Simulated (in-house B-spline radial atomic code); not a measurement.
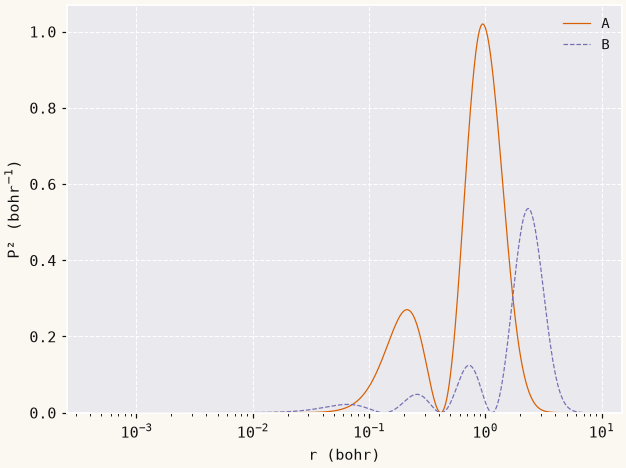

The cadmium ion Cd³⁺ in the configuration [Kr] 4d8 5p1 (high spin). Theory: scalar-relativistic (spin-free one-electron X2C) M06-2X, spin-polarised, spherical density, exact exchange averaged over the configuration, Fermi nucleus, basis-set limit (computed with an in-house B-spline radial code). Radial functions and radii carry no picture-change correction.

```
Z = 48
electrons = 45.0
configuration = [Kr] 4d8 5p1
hamiltonian = x2c
method = m062x
spin_polarised = True
nucleus = fermi
rms_radius = 4.6087
mass_number = 114
atomic_mass = 113.903364998
speed_of_light = 137.035999084
exact_exchange = averaged over the configuration
```

Launched within a batch that task.json describes:
```bash
python run_scf.py task.json out
```

The plot shows the radial probability densities P² of 5p up and 4d up.

### Which curve belongs to which orbital?

A is 4d up; B is 5p up. 4d up: outer maximum at 0.951 bohr, ⟨r⟩ = 1.16 bohr, 1 node, eigenvalue −57.6 eV; 5p up: outer maximum at 2.34 bohr, ⟨r⟩ = 2.58 bohr, 3 nodes, eigenvalue −29.1 eV.

Cost: the calculation behind this took 0.36 s of wall time on one thread (processor not recorded).
